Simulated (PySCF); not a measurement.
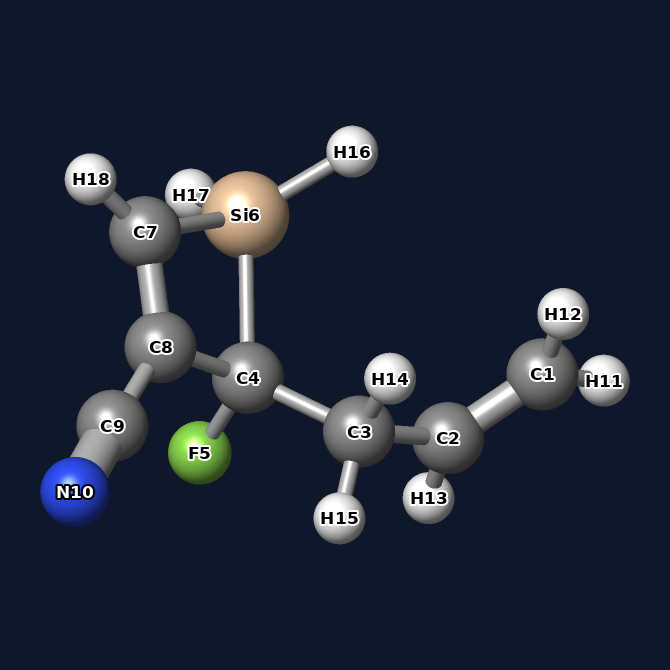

The thickness of each stick grows with its Mayer bond order. The computed structure is the end point of a GFN2-xTB optimisation. No frequency run is at hand to confirm it as a minimum. Computed with PBE0/pcSseg-1 (PySCF 2.14.0).

**Which bond between heavy atoms has the highest Mayer bond order?**

C9–N10, 3.01, at a length of 1.148 Å.

List the Mayer bond orders of C1–C2, C2–C3, C3–C4, C4–F5, C4–Si6, C4–C8, Si6–C7, C7–C8, C8–C9, C9–N10 (bonds between heavy atoms, one of each equivalent set).

| bond | Mayer order | length (Å) |
| --- | --- | --- |
| C1–C2 | 1.98 | 1.320 |
| C2–C3 | 1.05 | 1.495 |
| C3–C4 | 0.97 | 1.526 |
| C4–F5 | 0.85 | 1.393 |
| C4–Si6 | 0.83 | 1.955 |
| C4–C8 | 0.93 | 1.522 |
| Si6–C7 | 0.90 | 1.896 |
| C7–C8 | 1.72 | 1.347 |
| C8–C9 | 1.02 | 1.401 |
| C9–N10 | 3.01 | 1.148 |

The geometry is semi-empirical. Around Si such bond lengths and angles can be off by a tenth of an ångström or more and by several degrees, and values that hang on the shape move with them.

Cost: the PBE0/pcSseg-1 NMR shielding run behind this (18 atoms in its input) took 55 s of wall time on one thread of Arm Neoverse V2, with a peak memory of 0.92 GiB. The host was shared, so the time is rough.
